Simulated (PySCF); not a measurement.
Input

```
{"job": {"kind": "uv", "xc": "CAM-B3LYP", "basis": "def2-SVPD", "dynamic": true, "nstates": 6, "ntriplets": 0}, "charge": 0, "multiplicity": 1}
C     -1.325226     0.059757    -0.200807
N     -0.113504    -0.546131     0.295823
Ga     1.552116     0.097645     0.129579
Cl     3.202478    -0.902094     1.039121
Br     1.910794     2.006800    -1.043646
H     -2.054032     0.252501     0.606412
H     -1.826361    -0.559694    -0.966261
H     -1.096841     1.029332    -0.668405
H     -0.242640    -1.426420     0.781734
```

Run with:

```sh
OMP_NUM_THREADS=1 python probes_run.py task.json out
```

Geometry: PBE0-D3(BJ)/def2-SVP.

Theory: CAM-B3LYP/def2-SVPD, SCF density, gas phase (PySCF 2.14.0).

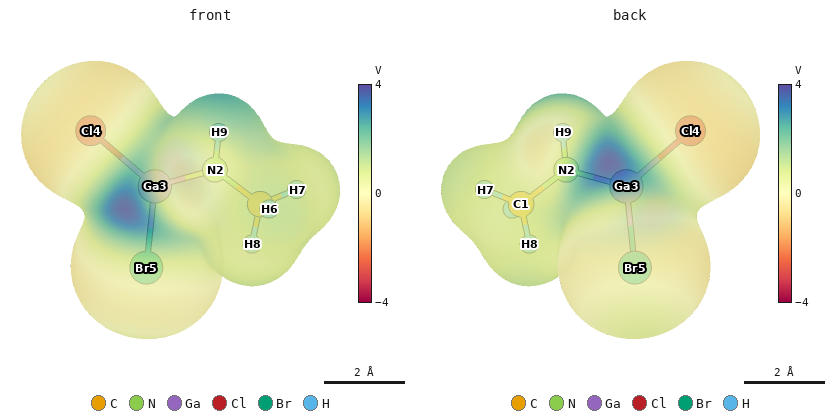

CH4BrClGaN (SMILES C[NH][Ga]([Cl])[Br]). The electrostatic potential painted on the density surface at 0.004 e/bohr³, seen from the front and from behind; red is negative and blue positive.

### Where is the surface potential most negative and most positive?

The most negative region (about −0.6 V, or −14 kcal/mol for a unit charge) lies over Cl4, the most positive (about +3.7 V, or +85 kcal/mol for a unit charge) over Ga3. Br5 shows a σ-hole: about +0.7 V, or +16 kcal/mol for a unit charge at the tip opposite its bond, against about −0.2 V on its flanks.

The TDDFT CAM-B3LYP/def2-SVPD run behind this (9 atoms in its input) took 1.7 min of wall time on one thread (processor not recorded).
